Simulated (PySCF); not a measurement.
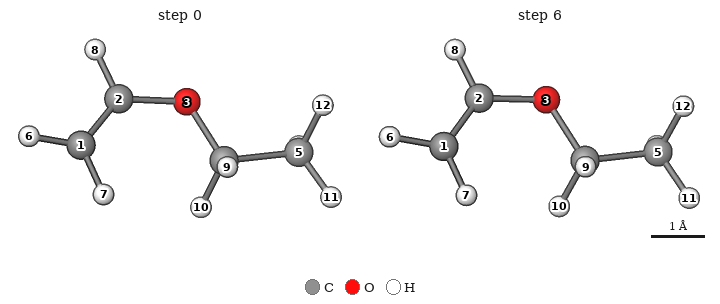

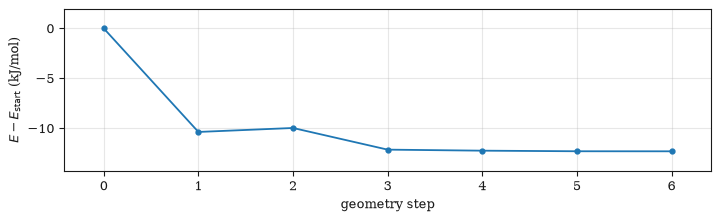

First and last geometry of a relaxation of C4H8O, with the history of the run. Style: ball-and-stick. Shown at a tilt.

The start comes from GFN2-xTB. Its atoms were then displaced at random by about 0.01 Å.

All numbers below come from PBE0-D3(BJ)/def2-TZVP geometry optimisation, gas phase (PySCF). 

**What do the curves and the structures tell?**

It converged. The energy falls by 12.3 kJ/mol in 6 geometry steps. The largest moves after the best rigid fit, 0.060 Å, are those of C and H atoms. Largest moves by element: C 0.060 Å, H 0.059 Å, O 0.040 Å. Some distances before and after: C–C 1.545 → 1.506 Å, C–H 1.044 → 1.081 Å, C–O 1.379 → 1.415 Å, C–O 1.362 → 1.343 Å. Among the angles between lasting bonds that change: C–C–H 107.4° → 111.2°, C–C–H 122.4° → 118.7°, H–C–H 110.6° → 107.6°.

| step | E − E(0), kJ/mol |
| --- | --- |
| 0 | 0.00 |
| 1 | -10.37 |
| 2 | -9.97 |
| 3 | -12.14 |
| 4 | -12.24 |
| 5 | -12.30 |
| 6 | -12.31 |

The PBE0-D3(BJ)/def2-TZVP geometry optimisation behind this (13 atoms in its input) took 5.5 min on 2 threads of Intel Xeon at 2.5 GHz, with a peak memory of 1 GiB. The host was shared, so the time is rough.
